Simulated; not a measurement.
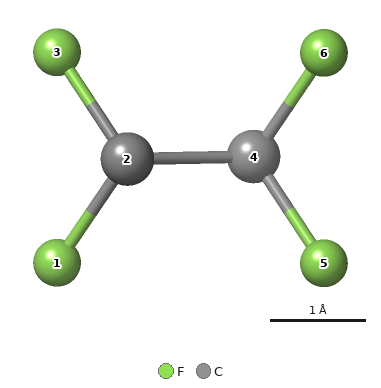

The structure as given in the input (ball-and-stick view, seen on its broad side; atoms are numbered from 1 in the order of the input).

## C₂F₄ (charge −1): single-point calculation

- system: C₂F₄, charge −1, multiplicity 2
- method: RPA (PBE)/def2-SVP, UKS

The geometry was optimised with B3LYP/def2-SVP.

The input
```yaml
crystal:
  periodic: [false, false, false]
  atoms:
    - {symbol: F, position_ang: [1.132935, -1.173782, -0.773239]}
    - {symbol: C, position_ang: [0.419556, -0.566322, 0.256690]}
    - {symbol: F, position_ang: [-0.393054, -1.565118, 0.786546]}
    - {symbol: C, position_ang: [-0.405600, 0.544933, -0.271900]}
    - {symbol: F, position_ang: [0.407038, 1.543466, -0.802149]}
    - {symbol: F, position_ang: [-1.118775, 1.152723, 0.757953]}
basis:
  gaussian: {orbitals: def2-SVP}
total_charge: -1
magnetization: {spin_polarized: true, initial_magnetization: 1}
hamiltonian: {xc: {name: PBE}}
correlation: {method: rpa, frozen_orbitals: {C: 1, F: 1}}
```

Machine: 1 thread of Arm Neoverse V1, 24 GiB of memory available, shared host.

Launch command:
```bash
dft run in.yaml --threads 1 --pin off --max-ram 3480MiB --events-out events.jsonl --progress --plain --runs-dir runs
```

The program's output
```
Functional definition: PBE
  name "PBE"
  parameter kappa = 0.804
  parameter beta = 0.06672455060314922
  exchange = pbe_x(kappa = kappa, mu = beta*pi^2/3)
  correlation = pbe_c(beta = beta)
809 factors; integrals over basis functions are off by at most 9.7e-4 eV
mean field evaluation 1: about -12915.5345 eV, gradient 1.4e1 eV
mean field evaluation 2: about -12915.5320 eV, gradient 1.4e1 eV
mean field evaluation 4: about -12916.3094 eV, gradient 5.4e0 eV
mean field evaluation 8: about -12916.3922 eV, gradient 3.0e-2 eV
mean field evaluation 16: about -12916.3922 eV, gradient 3.7e-5 eV
mean field -12916.39216070 eV, -474.6686568605 hartree, gradient 5.4e-6 eV, S^2 0.753411; 0 other end points of the search recorded, 0 dependent functions left out
6 core orbitals not correlated: weight in the atoms' cores, before any rotation towards them, 1.000 or more for the frozen orbitals, at most 0.000 for the correlated occupied ones
reference -12869.37622599 eV, -472.9408531285 hartree; 19, 18 occupied and 59, 60 virtual orbitals, 809 factors
Total energy: -12908.73483330 eV, -474.3872552690 hartree
```

Key numbers

```tsv
quantity	value
outcome	converged
total energy	−474.387255 hartree
SCF energy	−474.668657 hartree
correlation energy	−1.446402 hartree
basis functions	84
⟨S²⟩	0.753
SCF solution under orbital rotations	stable
wall time	4.2 s
peak memory	0.16 GiB
```
